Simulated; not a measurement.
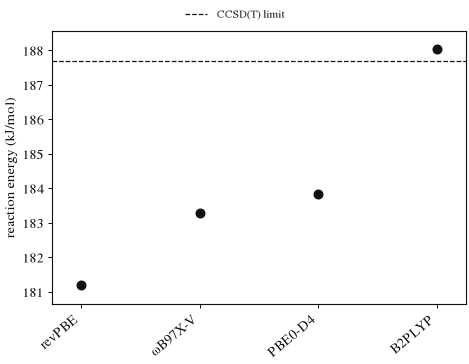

Electronic reaction energy of CH₄ClFOSn ([CH3][Sn]([OH])([F])[Cl]) → CH₄ClFOSn ([OH][SnH]([F])[CH2]Cl) (SMILES in brackets) at several levels (functionals in def2-TZVPP unless a basis is named), isolated molecules at PBE0-D4 triple-zeta geometries, minima by their frequencies, no zero-point or thermal terms. The line is frozen-core CCSD(T) at the basis limit (MP2 extrapolated from triple and quadruple zeta, plus CCSD(T) less MP2 in a smaller set). B2PLYP holds a correlation term that converges slowly with the basis, so part of the distance to the limit is basis error. No dispersion term is added to revPBE and B2PLYP. Core potentials past Kr.

### What do zero-point energy and temperature add?

Zero-point change −6.1 kJ/mol; at 298.15 K and 1 bar the CCSD(T) limit plus thermal terms gives an enthalpy of reaction of 179.6 and a free energy of 183.9 kJ/mol (harmonic PBE0-D4 modes, ideal gas).

### What range do the values span, the line included?

From 181.2 kJ/mol (revPBE) to 188.0 kJ/mol (B2PLYP).

Note: outer-core shells are correlated without core-valence functions, which makes the correlated values less sure; spin-orbit coupling is left out, and with Sn it can shift these values; one conformer of each flexible molecule.
